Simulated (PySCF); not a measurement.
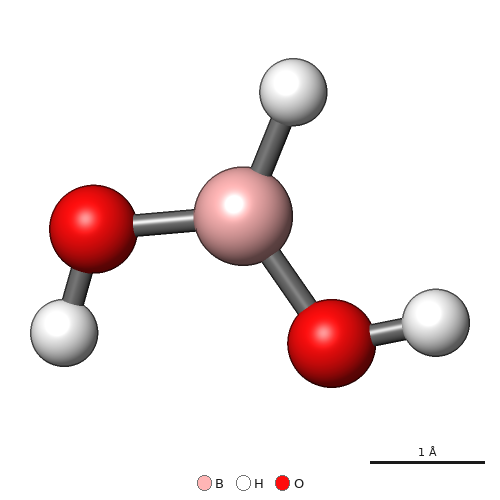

The picture shows a molecular structure as a ball-and-stick model.

Computed geometry: PBE0-D4/def2-TZVP optimisation. No frequency run is at hand to confirm it as a minimum.

Describe the molecule.

The molecule is BH3O2. The point group is Cs. All atoms lie on one plane. Coordination: 1 B trigonal planar; 2 O bent.

Cost: a run of the PBE0-D4/def2-TZVP relaxation behind this (6 atoms in its input) took 11 s of wall time on 4 threads of Arm Neoverse V1. The host was shared with other jobs.
